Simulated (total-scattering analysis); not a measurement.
# Which pairs make the peaks of G(r)? The case of zinc-blende InP

64 atoms of zinc-blende InP at 400 K were simulated by ab initio molecular dynamics, DFT, PBEsol, plane waves, PAW, Langevin thermostat, no spin, fixed volume, run in the unnamed code. The density is 4.71 g/cm³. All curves are averages over 1.3 ps.

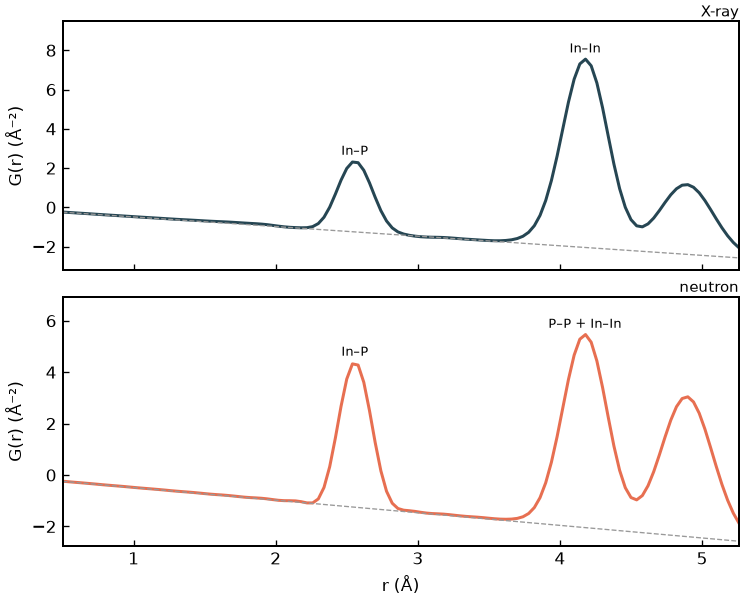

In the X-ray curve the peak at 2.56 Å comes mainly from In–P pairs and that at 4.18 Å from In–In pairs. In the neutron curve the peak at 2.56 Å comes mainly from In–P pairs and that at 4.18 Å from P–P and In–In pairs together. X-rays bring out In–In (59 % of their weight at Q = 0, 20 % for neutrons), neutrons P–P (31 % against 5 %). The dashed line is −4πρ₀r, with 0.0389 atoms per Å³; G(r) runs along it at small r, where there are no pairs. The curves include the broadening of a measurement up to Q = 25 Å⁻¹ with a Lorch window.

Measured cost: 84 min on 4 threads of Arm Neoverse V2, shared host (unnamed code, dynamics stopped short of 619 steps, PBEsol, InP, 64 atoms, k-mesh 1×1×1, cutoff 420 eV).
